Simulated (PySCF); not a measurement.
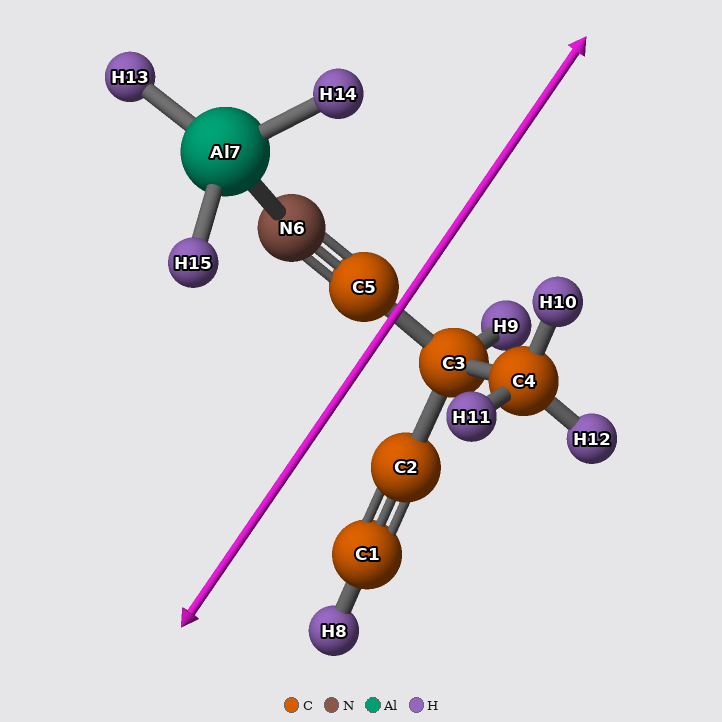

The double arrow shows the direction of the transition dipole to excited singlet state 1 (its length means nothing). The computed structure is the end point of a GFN2-xTB optimisation. No frequency run is at hand to confirm it as a minimum. Method: TDDFT ωB97X-D/def2-SVPD, vertical, gas phase, core orbitals frozen in the response (PySCF 2.14.0).

Question: Give its energy, strength and character.

Answer: 5.54 eV (224 nm), oscillator strength 0.015, mainly HOMO → LUMO (weight 0.84); transition dipole 0.86 D.

The geometry is semi-empirical. Around Al such bond lengths and angles can be off by a tenth of an ångström or more and by several degrees, and values that hang on the shape move with them.

Cost: the TDDFT wB97X-D/def2-SVPD run behind this (15 atoms in its input) took 72 s (wall time) on one thread of Arm Neoverse N1, with a peak memory of 0.89 GiB. The host was shared, so the time is rough.
